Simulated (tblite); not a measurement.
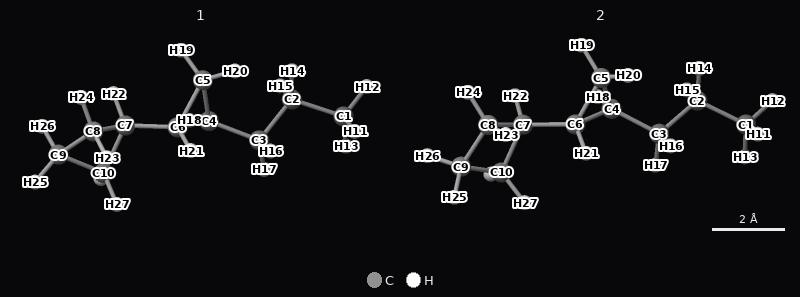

Two geometries of C₁₀H₁₈, drawn at one scale. One is the start of a relaxation, the other its converged end. A ball-and-stick model, seen at a tilt.

Method: GFN2-xTB geometry optimisation, gas phase in tblite. 

### Which of the two is the end point?

Structure 2 is the relaxed one. An H atom moves most after the best rigid fit: 0.99 Å. Largest moves by element: H 0.99 Å, C 0.40 Å. Near-neighbour distances that change, for instance: C–H 1.125 → 1.080 Å, C–H 1.115 → 1.092 Å, C–C 1.519 → 1.500 Å, C–H 1.082 → 1.092 Å. Bond angles that change, for instance: H–C–H 118.0° → 108.7°, H–C–H 116.3° → 108.8°, C–C–C 114.2° → 120.6°. Among other motions, torsion angles change about C–C by about 25°, C–C by about 25°, C–C by about 25°. After 82 geometry steps the energy has fallen by 94.6 kJ/mol. Cost: 0.59 s on 1 thread of Intel(R) Xeon(R) 6975P-C, on a shared host.
